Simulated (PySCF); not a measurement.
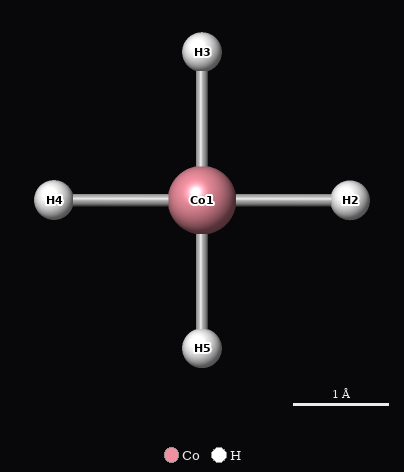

Fig. 1: The structure as given in the input (ball-and-stick view, seen on its broad side; atoms are numbered from 1 in the order of the input). Sticks mark near contacts. Bond lengths as drawn: Co–H 1.56 Å.

**CoH₄ (charge −1): frequency calculation**

CoH₄, charge −1, computed with RKS-based PBE0, Co def2-TZVPD, H def2-TZVPD; non-relativistic Hamiltonian; density fitting (PySCF 2.14.0).

## Input
```python
from pyscf import gto, scf, dft
mol = gto.M(atom='''
Co     0.000000    -0.000000     0.000000
H      1.559217    -0.000000     0.000000
H     -0.000000     1.559217     0.000000
H     -1.559217     0.000000     0.000000
H      0.000000    -1.559217     0.000000''',
    basis={'Co': 'def2-TZVPD', 'H': 'def2-TZVPD'},
    charge=-1, spin=0)
mf = dft.RKS(mol, xc='PBE0')
mf.grids.atom_grid = (75, 302)
aux = {'Co': 'def2-universal-JKFIT', 'H': 'def2-universal-JKFIT'}
mf = mf.density_fit(auxbasis=aux)
mf.conv_tol = 1e-09
mf.diis_space = 10
mf.max_cycle = 60
mf.verbose = 4
mf.kernel()
```

The script is an equivalent of the set-up of the self-consistent field. The run itself was carried out by a driver, which started from the orbitals of the step before it where there was one and computed the further properties.

Hardware: 2 threads of Arm Neoverse V1, 24 GiB of memory available, shared host.

Command:
```bash
OMP_NUM_THREADS=2 python axn.py task.json out
```

## Output
```
init E= -1384.81464333684
  HOMO = -0.0553951691432045  LUMO = 0.0604838892775765  gap/eV = 3.15323
cycle= 1 E= -1384.81464333494  delta_E= 1.9e-09  |g|= 0.000139  |ddm|= 6.3e-05
  HOMO = -0.0554013747209205  LUMO = 0.0604378499272045  gap/eV = 3.15215
cycle= 2 E= -1384.81464330953  delta_E= 2.54e-08  |g|= 0.000507  |ddm|= 0.000227
  HOMO = -0.0553965847961348  LUMO = 0.0604738320371148  gap/eV = 3.15299
cycle= 3 E= -1384.814643337  delta_E= -2.75e-08  |g|= 5.21e-07  |ddm|= 0.000178
  HOMO = -0.0553965537963529  LUMO = 0.0604739068503894  gap/eV = 3.15300
cycle= 4 E= -1384.814643337  delta_E= -4.55e-13  |g|= 2.94e-08  |ddm|= 3.11e-07
  HOMO = -0.0553965561705921  LUMO = 0.0604738951861181  gap/eV = 3.15300
Extra cycle  E= -1384.81464333701  delta_E= -5.68e-12  |g|= 1.08e-07  |ddm|= 4.88e-08
converged SCF energy = -1384.81464333701
```

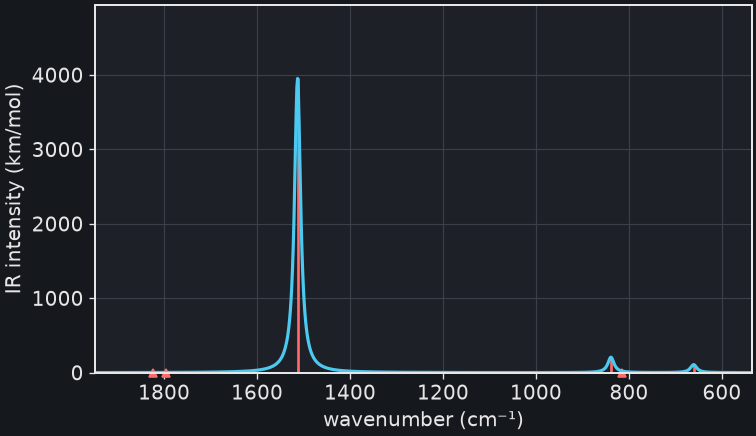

Fig. 2: Harmonic infrared spectrum, unscaled: sticks (degenerate modes added up, dark ones marked on the axis) with a Lorentzian envelope of 16 cm⁻¹ full width, scaled to the tallest stick. 9 modes from 661 to 1823 cm⁻¹, none imaginary. The strongest line is at 1513 cm⁻¹ (3954 km/mol). All modes, in cm⁻¹ (km/mol): 661 (54), 661 (54), 814 (0.0), 815 (0.0), 839 (207), 1513 (1977), 1513 (1977), 1796 (0.0), 1823 (0.0).

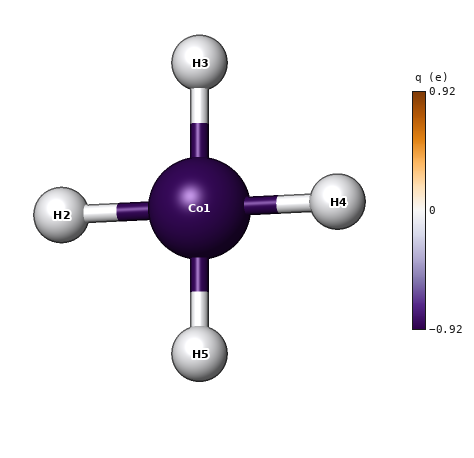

Fig. 3: Mulliken charges, as the colour of each atom (ball-and-stick view, seen at an oblique angle; atoms are numbered from 1 in the order of the input). By element: Co −0.87 and H −0.03 e.

## Summary

```json
{"quantity": "outcome", "value": "converged"}
{"quantity": "total energy", "value": "−1384.814643 hartree"}
{"quantity": "HOMO", "value": "−1.51 eV"}
{"quantity": "LUMO", "value": "1.65 eV"}
{"quantity": "zero-point energy", "value": "0.023770 hartree"}
{"quantity": "wavenumbers, lowest and highest", "value": "661 and 1823 cm⁻¹"}
{"quantity": "wall time", "value": "12 s (CPU time 21 s)"}
{"quantity": "peak memory", "value": "1.1 GiB"}
```
